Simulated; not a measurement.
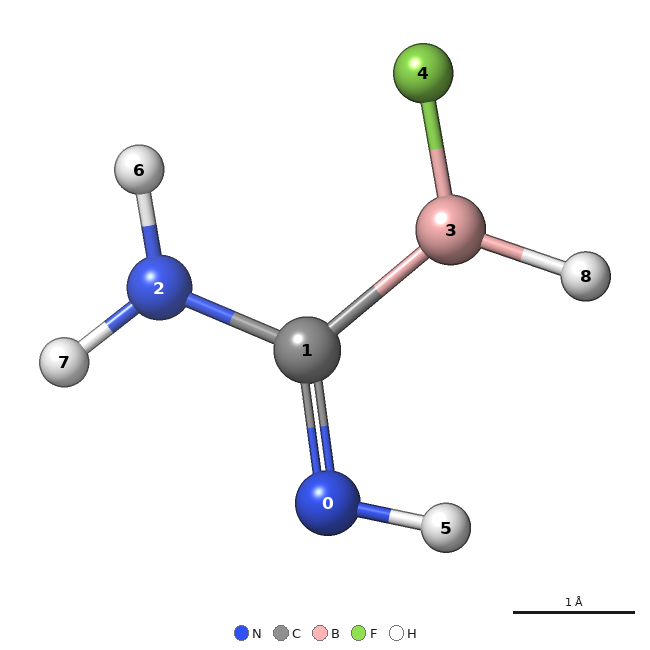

Starting geometry of the run. Atoms are numbered from 0, in the order of the input.

Input:

```yaml
crystal:
  periodic: [false, false, false]
  atoms:
    - {symbol: N, position_ang: [0.364804, 0.301810, -1.546732]}
    - {symbol: C, position_ang: [0.118811, -0.082269, -0.346129]}
    - {symbol: N, position_ang: [0.471351, -1.329024, 0.069081]}
    - {symbol: B, position_ang: [-0.601208, 0.859760, 0.682740]}
    - {symbol: F, position_ang: [-0.746963, 0.472508, 1.938866]}
    - {symbol: H, position_ang: [-0.001280, 1.239570, -1.688452]}
    - {symbol: H, position_ang: [0.451970, -1.554828, 1.045967]}
    - {symbol: H, position_ang: [1.042671, -1.892432, -0.538431]}
    - {symbol: H, position_ang: [-1.011657, 1.938606, 0.365988]}
basis:
  gaussian: {orbitals: "6-31G*"}
hamiltonian: {xc: {name: PBE}}
md: {timestep: 0.5 fs, n_steps: 30, ensemble: nve, temperature: 700, initial_velocities: maxwell_boltzmann, seed: 882}
```

Command:

```sh
dft run in.yaml --threads 2 --pin off --events-out ev --progress --plain --max-ram 4352MiB
```

Result (its end):

```
mean field -7467.11934041 eV, -274.4115743646 hartree, gradient 1.3e-5 eV, S^2 0.000000; 0 other end points of the search recorded, 0 dependent functions left out
the calculation of the forces begins
reference -7467.11936390 eV, -274.4115752281 hartree; 19, 19 occupied and 64, 64 virtual orbitals, 968 factors
968 factors; their error is unknown
mean field -7467.11934041 eV, -274.4115743646 hartree, gradient 1.2e-5 eV, S^2 0.000000; 1 other end points of the search recorded, 0 dependent functions left out
the calculation of the forces begins
reference -7467.11936390 eV, -274.4115752281 hartree; 19, 19 occupied and 64, 64 virtual orbitals, 968 factors
md step    30: t =    15.00 fs  T =   354.9 K  F+E_penalty+E_count = -7467.11934041 eV  E_kin = 0.321149 eV  conserved = -7466.79819172 eV  (53 SCF iters)
Total energy: -7467.11936390 eV, -274.4115752281 hartree
Atom 0 at     0.468350     0.288701    -1.584884 Å, force    -1.435960    -0.274269     1.160704 eV/Å
Atom 1 at    -0.001206    -0.088641    -0.370444 Å, force     1.038607     1.985161    -1.556242 eV/Å
Atom 2 at     0.470824    -1.267325     0.134924 Å, force     0.229990    -1.411661    -0.684651 eV/Å
Atom 3 at    -0.683285     0.930813     0.684467 Å, force     0.379842    -0.822438    -0.003245 eV/Å
Atom 4 at    -0.680602     0.401172     1.933848 Å, force    -0.249595     0.631011    -0.169971 eV/Å
Atom 5 at    -0.036915     1.148003    -1.934390 Å, force     0.362202    -0.589933     0.672408 eV/Å
Atom 6 at     0.360508    -1.550355     1.108624 Å, force    -0.194108     0.200657    -0.250753 eV/Å
Atom 7 at     0.853344    -1.982436    -0.539259 Å, force    -0.326162     1.092190     0.898161 eV/Å
Atom 8 at    -1.067233     2.098951     0.531090 Å, force     0.195183    -0.810717    -0.066412 eV/Å
Dipole moment:    -0.177707    -0.182444     0.294937 e Å
```

The calculation finished and met its thresholds.

Time and hardware: the run behind this (9 atoms in its input) needed 33 s of wall time on 2 threads of AMD EPYC 7B13. The host was shared, and the program was a development build.
